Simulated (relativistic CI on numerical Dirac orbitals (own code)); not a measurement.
**Mn³⁺: relativistic CI calculation**

Mn³⁺. Computed at this level: Dirac-Coulomb-Breit CI, KLI orbitals optimised for each configuration, model QED (radiative potential, 1s self-energy scaled to tabulated hydrogen-like ionisation energies), valence Slater integrals scaled by 0.8, multiplet model of photoemission in the sudden approximation in a parametric crystal field (relativistic CI on numerical Dirac orbitals, in-house).

**Input**
```
atom Mn  Z=25  charge=3  electrons=22
nucleus A=55  rms_radius_fm=3.7057
hamiltonian dirac-coulomb  breit=on  qed=on  c_scale=1
orbitals kli  potential=per-configuration
slater_scale 0.8
correlation none
mixing on
configurations
  [Ar] 3d4
  [Ne] 3s 3p6 3d4
end
photoemission 3s T=300 lorentz=2.1 gauss=0.6
crystal_field D4h 10Dq=18000 Ds=1200 Dt=-270
```

The program writes its results to a structured record and prints no log; tables and figures of this report are taken from that record.

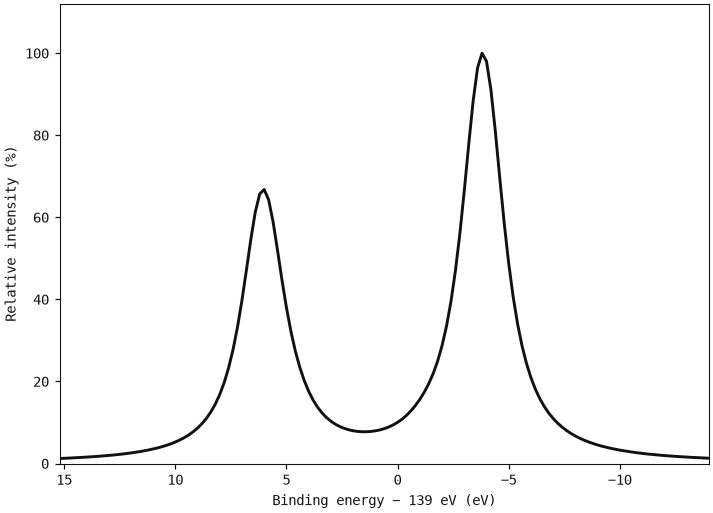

**Figure 1.** 3s photoemission of Mn³⁺, [Ar] 3d⁴, in a field of D4h symmetry with 10Dq = 18,000, Ds = 1,200, Dt = −270 cm⁻¹. Multiplet model: relativistic Dirac–Coulomb–Breit theory, one configuration a step, Slater integrals scaled by 0.8, 300 K, Voigt broadening (Lorentzian 2.1 eV, Gaussian 0.6 eV full widths), computed with a radial Dirac CI code. The main maxima lie at 135.2 eV (100) and 145.0 eV (67), heights in % of the largest; the centroid is at 139.1 eV. The ground state has S = 1.99.

**Summary**

| quantity | value |
| --- | --- |
| outcome | converged |
| hardware | 1 CPU thread, shared host |

**Notes**

Limits: free-ion energies without screening by ligands, so binding energies differ from solids by tens of eV; the exchange splitting of an s hole is too large without intra-shell correlation.
